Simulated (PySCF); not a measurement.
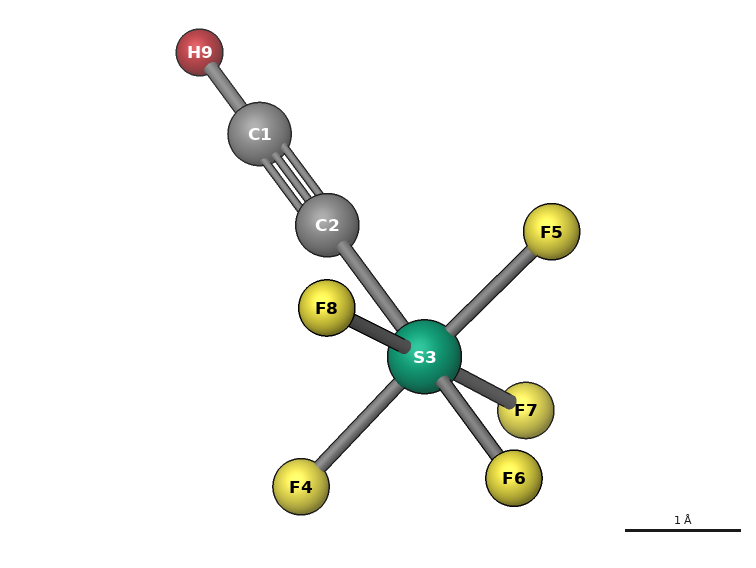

Numbered structure. The geometry was computed by an optimisation with PBE0-D3(BJ)/def2-SVP. No frequency run is at hand to confirm it as a minimum.

List the bonds and their lengths.

```json
{"bond": "C1–C2", "length (Å)": "1.205", "order": "triple"}
{"bond": "C1–H9", "length (Å)": "1.076", "order": "single"}
{"bond": "C2–S3", "length (Å)": "1.733", "order": "single"}
{"bond": "S3–F4", "length (Å)": "1.597", "order": "single"}
{"bond": "S3–F5", "length (Å)": "1.597", "order": "single"}
{"bond": "S3–F6", "length (Å)": "1.597", "order": "single"}
{"bond": "S3–F7", "length (Å)": "1.597", "order": "single"}
{"bond": "S3–F8", "length (Å)": "1.597", "order": "single"}
```

Timing: the PBE0-D3(BJ)/def2-SVP geometry optimisation behind this (9 atoms in its input) took 62 s of wall time on one thread (processor not recorded).
